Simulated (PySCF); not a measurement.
# C3H4FNOSi: NMR shielding calculation

System: C3H4FNOSi.
Method: GIAO PBE0/pcSseg-1 NMR shielding, non-relativistic, gas phase (PySCF 2.14.0).

The run did not end well. The geometry comes from this level: GFN2-xTB.

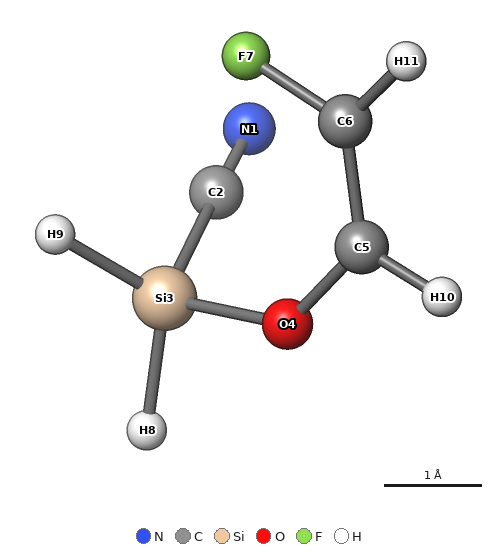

*The input geometry (ball-and-stick view, seen at a tilt; atoms are numbered from 1 in the order of the input).*

**Input file**
```
{"job": {"kind": "nmr", "xc": "PBE0", "basis": "pcSseg-1", "pop": false, "scf": {"max_cycle": 2, "guess": "1e"}}, "charge": 0, "multiplicity": 1}
N     -1.552157     2.689637     0.184050
C     -1.512744     1.545322     0.173748
Si    -1.449913    -0.325884     0.127741
O     -0.207357    -0.815307    -0.816465
C      1.120220    -0.667434    -0.750728
C      1.804111    -0.117076     0.240677
F      1.187432     0.366746     1.338336
H     -2.545497    -0.827921    -0.686017
H     -1.356765    -0.786495     1.507676
H      1.644163    -1.051064    -1.615788
H      2.873933    -0.007853     0.270808
```

The first line tells a small driver script what to run in PySCF; the rest is the geometry in Å.

Run on 1 CPU thread, shared host.

Launched with:
```bash
OMP_NUM_THREADS=1 python <driver script> task.json out
```

**The program's output**
```
final grid: 100848 points
cycle   1  E = -338.6361562134  dE =  1.780e+02  |g| = 2.074e+01  |ddm| = 1.134e+02
cycle   2  E = -427.7836085611  dE = -8.915e+01  |g| = 2.626e+01  |ddm| = 1.143e+02
SCF not converged, last energy = -427.7836085611
```

**Outcome**

```tsv
quantity	value
outcome	not converged
total energy	−427.783609 hartree
HOMO	−128.19 eV
LUMO	−124.33 eV
dipole moment	180.09 D
wall time	2.1 s
peak memory	0.59 GiB
```

Some settings of this run were drawn to be unusual or wrong. The run did not converge. At least one of its steps failed, so the values that rest on that step are not results.

Hardware used: one thread of Arm Neoverse V2. The machine was shared with other jobs.
